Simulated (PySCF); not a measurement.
Core-level calculation of C2H9NO3Si

- system: C2H9NO3Si, SMILES CO[Si](N)(O)OC
- method: delta-SCF UKS SCAN, pcX-2 on the ionised atom, pcseg-1 elsewhere, spin-free X2C (PySCF 2.14.0)

Figures and captions count atoms from 1; the log counts them from 0 in places.

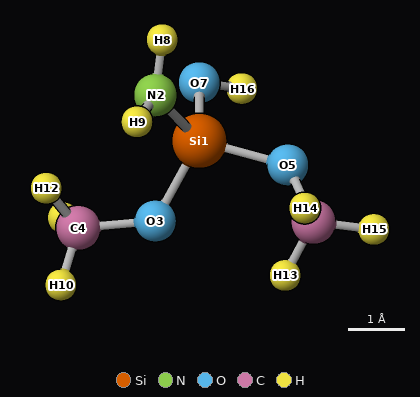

Figure 1. The structure (ball-and-stick view, seen at a tilt; atoms are numbered from 1 in the order of the input).

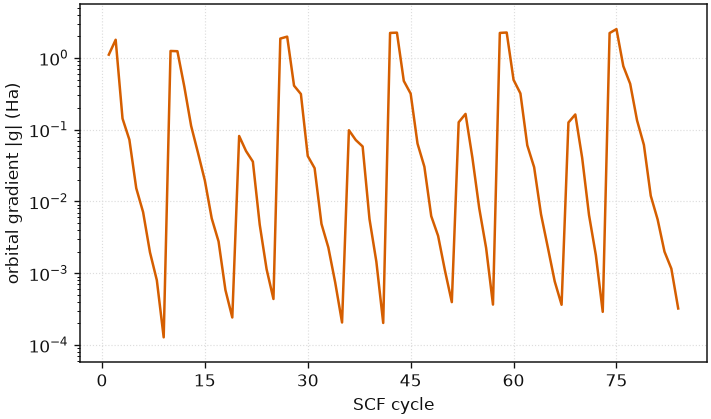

Figure 2. Convergence of the self-consistent field: orbital gradient |g| against the SCF cycle. All cycles printed in the log are drawn one after another.

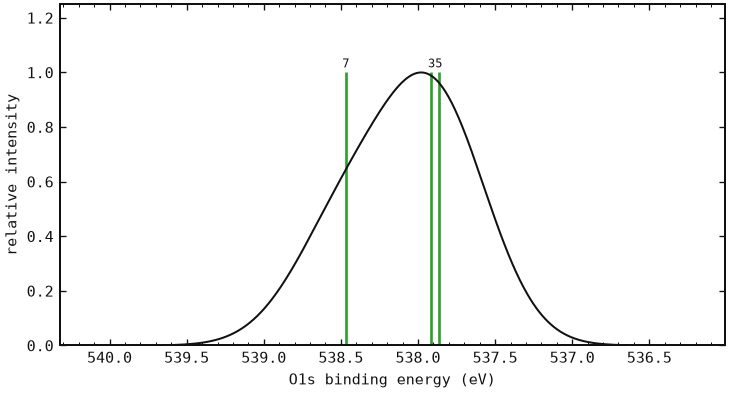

Figure 3. O1s binding energies by ΔSCF of the atoms computed, labelled by atom number, with a Gaussian envelope of 0.8 eV full width. They run from 537.87 eV (atom 5) to 538.47 eV (atom 7).

The input and output of the run follow.

Input
```
{"job": {"kind": "xps", "holes": 5}, "charge": 0, "multiplicity": 1}
Si     0.040520    -0.753144     0.032059
N     -1.049735    -0.828952     1.340654
O      0.867993     0.673473     0.154557
C      1.547274     1.099883     1.302943
O     -0.563105    -0.742128    -1.506844
C     -1.233192     0.333017    -2.098798
O      0.950341    -2.125312     0.119077
H     -1.463410    -1.704897     1.632238
H     -1.575690    -0.024368     1.654619
H      1.663956     2.194324     1.267060
H      2.553609     0.649904     1.363383
H      1.003395     0.836788     2.227753
H     -0.640507     1.262836    -2.046811
H     -2.211105     0.521699    -1.617386
H     -1.420565     0.098250    -3.158007
H      1.246269    -2.442521    -0.739352
```

The first line tells a small driver script what to run in PySCF; the rest is the geometry in Å.

Command:
```bash
OMP_NUM_THREADS=1 python <driver script> task.json out
```

Output
```
ground state, core basis on atom 0 (Si), 189 functions
  cycle   1  E = -652.12809327  |g| = 1.11e+00
  cycle   2  E = -651.75057510  |g| = 1.79e+00
  cycle   3  E = -652.35560422  |g| = 1.43e-01
  cycle   4  E = -652.35873888  |g| = 7.25e-02
  cycle   5  E = -652.35983778  |g| = 1.53e-02
  cycle   6  E = -652.35987639  |g| = 7.10e-03
  cycle   7  E = -652.35988675  |g| = 1.96e-03
  cycle   8  E = -652.35988794  |g| = 8.00e-04
  cycle   9  E = -652.35988770  |g| = 1.28e-04
  E(ground) = -652.37090907 Eh
hole in Si 2p of atom 0
  cycle   1  E = -648.06893806  |g| = 1.25e+00
[... 9 cycles left out ...]
  E(ion) = -648.40269096 Eh   <S^2> = 0.7512   hole on atom = 1.003   binding energy = 107.981 eV
  2p3/2 = 107.792 eV   2p1/2 = 108.417 eV
ground state, core basis on atom 1 (N), 178 functions
[... 6 cycles left out ...]
  E(ground) = -652.30320056 Eh
hole in N 1s of atom 1
[... 10 cycles left out ...]
  E(ion) = -637.42864882 Eh   <S^2> = 0.7640   hole on atom = 1.000   binding energy = 404.757 eV
ground state, core basis on atom 2 (O), 178 functions
[... 6 cycles left out ...]
  E(ground) = -652.32022995 Eh
hole in O 1s of atom 2
[... 10 cycles left out ...]
  E(ion) = -632.55230917 Eh   <S^2> = 0.7617   hole on atom = 1.000   binding energy = 537.913 eV
ground state, core basis on atom 4 (O), 178 functions
[... 6 cycles left out ...]
  E(ground) = -652.32051224 Eh
hole in O 1s of atom 4
[... 10 cycles left out ...]
  E(ion) = -632.55431805 Eh   <S^2> = 0.7615   hole on atom = 1.000   binding energy = 537.866 eV
ground state, core basis on atom 6 (O), 178 functions
[... 6 cycles left out ...]
  E(ground) = -652.32007535 Eh
hole in O 1s of atom 6
[... 1 cycle left out ...]
  cycle   2  E = -630.10050912  |g| = 2.52e+00
  cycle   3  E = -632.23760491  |g| = 7.68e-01
  cycle   4  E = -632.40908453  |g| = 4.36e-01
  cycle   5  E = -632.47460899  |g| = 1.35e-01
  cycle   6  E = -632.47991704  |g| = 6.14e-02
  cycle   7  E = -632.48145102  |g| = 1.20e-02
  cycle   8  E = -632.48150220  |g| = 5.62e-03
  cycle   9  E = -632.48151398  |g| = 2.00e-03
  cycle  10  E = -632.48151666  |g| = 1.16e-03
  cycle  11  E = -632.48151733  |g| = 3.23e-04
  E(ion) = -632.53172150 Eh   <S^2> = 0.7613   hole on atom = 1.000   binding energy = 538.469 eV
```

Results in brief

| quantity | value |
| --- | --- |
| outcome | converged |
| hardware | 1 CPU thread, shared host |
| wall time | 80 s |
| peak memory | 0.72 GiB |

Hardware: one thread of Arm Neoverse N1. The machine was shared with other jobs.
